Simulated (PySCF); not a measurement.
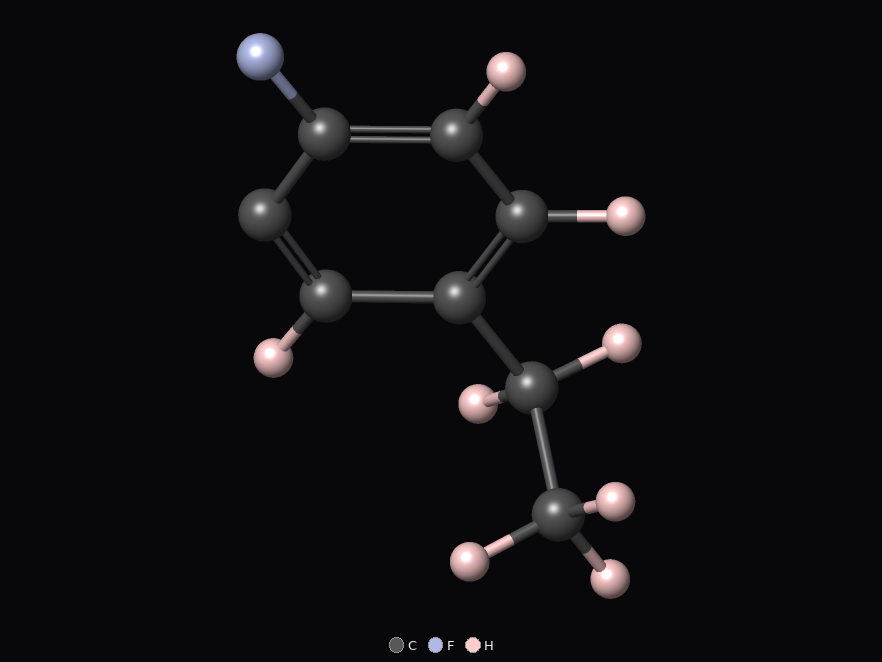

The picture comes from a calculation with PySCF.

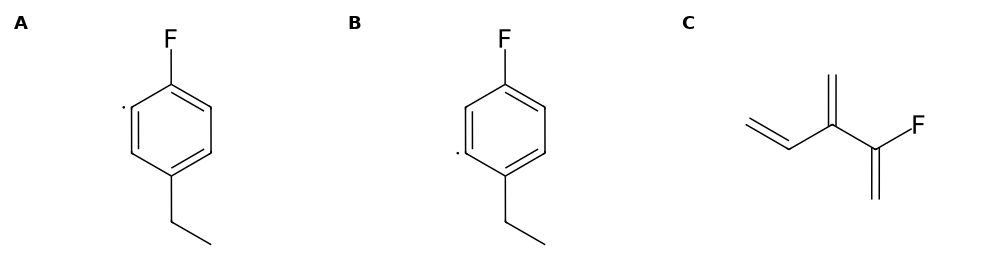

The first picture shows one of the molecules drawn in the second. Which?

Answer. A, `CCc1c[c]c(F)cc1`.

Time and hardware: 3 timed runs behind this (inputs of 14 to 17 atoms) needed 45 s to 2.2 min of wall time each, on one thread (processor not recorded).
